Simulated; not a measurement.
# GeBr₂: infrared and Raman lines

GeBr₂ (space group P3̄m1, No. 164), with a = 3.916 Å and c = 6.106 Å. The modes were computed with LDA by linear response (a plane-wave cutoff of 1061 eV and 9 × 9 × 4 k-points), at the computed lattice constants. Each line is drawn with a width of 4 cm⁻¹, chosen for the plot; the lines are those of transverse modes, and the longitudinal ones of polar modes lie higher.

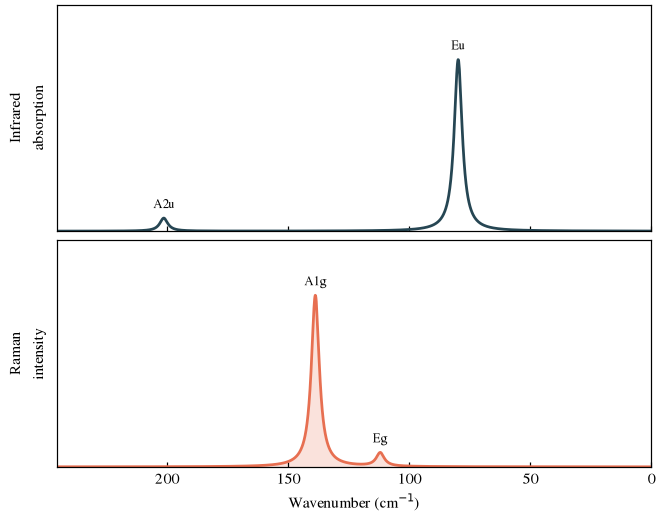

The primitive cell has three atoms, so there are 6 optical modes at the zone centre; they fall on four frequencies. In the infrared spectrum the Eu mode at 79.8 cm⁻¹ stands out. The strongest Raman line is the A1g one at 138.8 cm⁻¹. The crystal has a centre of inversion, so no mode shows in both spectra.

```
frequency (cm⁻¹)  modes  symmetry  infrared (strongest = 100)  Raman (strongest = 100)
            79.8      2        Eu                         100                        0
           112.0      2        Eg                           0                      7.9
           138.8      1       A1g                           0                      100
           201.4      1       A2u                         7.6                        0
```

The structure was drawn up for calculations; no measured crystal of this kind stands behind it.

Run time: 12 min on 4 threads of Arm Neoverse V2, shared host (DFPT phonons and Raman tensors, LDA, GeBr2, 3 atoms, k-mesh 9×9×4, cutoff 1061.2 eV).
